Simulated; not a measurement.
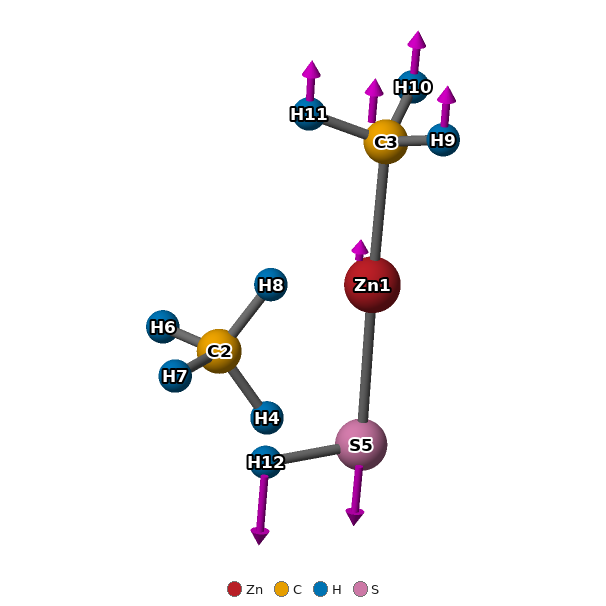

The arrows show one normal mode. Harmonic vibrations computed with RKS PBE0-D4/def2-TZVP at a stationary point of the same level.

**What kind of motion is it?**

Mostly Zn–S stretching.

**Estimate its harmonic wavenumber.**

372 cm⁻¹; it is mode 10 of 30 counted from the lowest.

Run time: the PBE0-D4/def2-TZVP vibrational analysis behind this (12 atoms in its input) needed 1.7 min of wall time on 8 threads of Arm Neoverse V2. The host was shared, and the program was a development build.
